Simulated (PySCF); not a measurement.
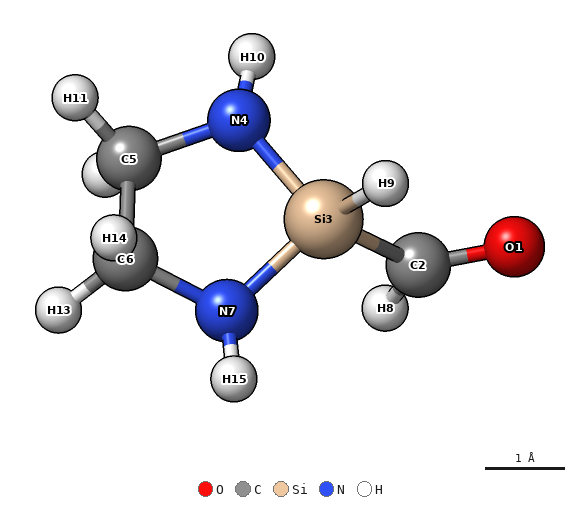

Starting structure of C3H8N2OSi. The picture is a ball-and-stick view, seen at a tilt.

The start comes from GFN2-xTB. Its atoms were then displaced at random by about 0.01 Å.

Theory: PBE0-D3(BJ)/def2-SVP geometry optimisation, gas phase (PySCF).

```xyz
15

O     3.5102   -1.0528    0.0045
C     2.4763   -0.5498   -0.4540
Si    0.7465   -0.7430    0.3670
N     0.1151    0.6589    1.1034
C    -1.0678    1.1545    0.3713
C    -1.5977   -0.0053   -0.4467
N    -0.4173   -0.7611   -0.8646
H     2.5677    0.0799   -1.3793
H     0.8079   -1.8057    1.3934
H     0.5785    1.3497    1.6439
H    -1.8371    1.5169    1.0887
H    -0.7818    1.9909   -0.2752
H    -2.1797    0.3529   -1.3255
H    -2.2794   -0.6206    0.1800
H    -0.6567   -1.5827   -1.4141
```

**Where does the relaxation end?**

H9 moves most after the best rigid fit: 0.25 Å. Largest moves by element: H 0.25 Å, O 0.18 Å, N 0.18 Å, C 0.11 Å, Si 0.07 Å. Some distances before and after: Si3–N7 1.695 → 1.734 Å, Si3–N4 1.705 → 1.735 Å, O1–C2 1.238 → 1.208 Å, N4–C5 1.477 → 1.454 Å. Bond angles that change, for instance: N4–Si3–H9 107.8° → 114.8°, Si3–N4–H10 129.4° → 125.3°, C6–N7–H15 112.4° → 115.9°. After 7 geometry steps the energy has fallen by 4.44 kcal/mol.

History of the run:

```csv
step,"E − E(0), kcal/mol"
0,0.00
1,-3.19
2,-3.17
3,-4.05
4,-4.28
5,-4.41
6,-4.44
7,-4.44
```

Final geometry:

```xyz
15

O     3.4980   -0.8738   -0.0136
C     2.4503   -0.4438   -0.4349
Si    0.7490   -0.8097    0.3927
N     0.0549    0.5841    1.1573
C    -0.9869    1.1659    0.3261
C    -1.6101    0.0047   -0.4498
N    -0.5144   -0.8898   -0.7926
H     2.4447    0.2459   -1.3311
H     0.9671   -1.9797    1.2984
H     0.5471    1.2198    1.7715
H    -1.7556    1.6687    0.9374
H    -0.5930    1.9173   -0.3882
H    -2.1208    0.3835   -1.3513
H    -2.3770   -0.4890    0.1807
H    -0.7687   -1.7213   -1.3097
```

The end point in the same view:

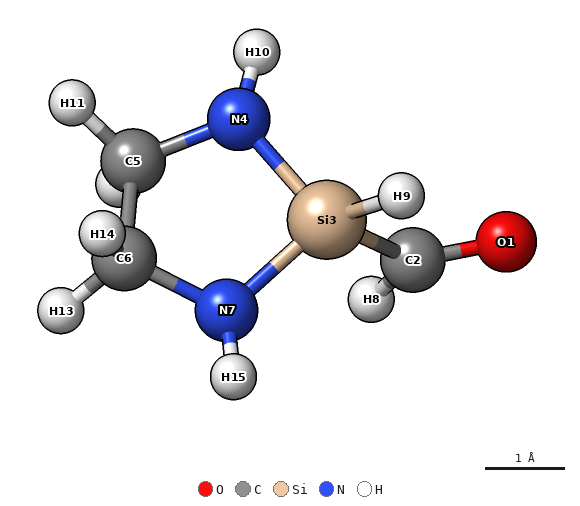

Time and hardware: the PBE0-D3(BJ)/def2-SVP geometry optimisation behind this (15 atoms in its input) took 3.2 min on one thread of Intel Xeon at 2.5 GHz, with a peak memory of 0.63 GiB. The host was shared with other jobs.
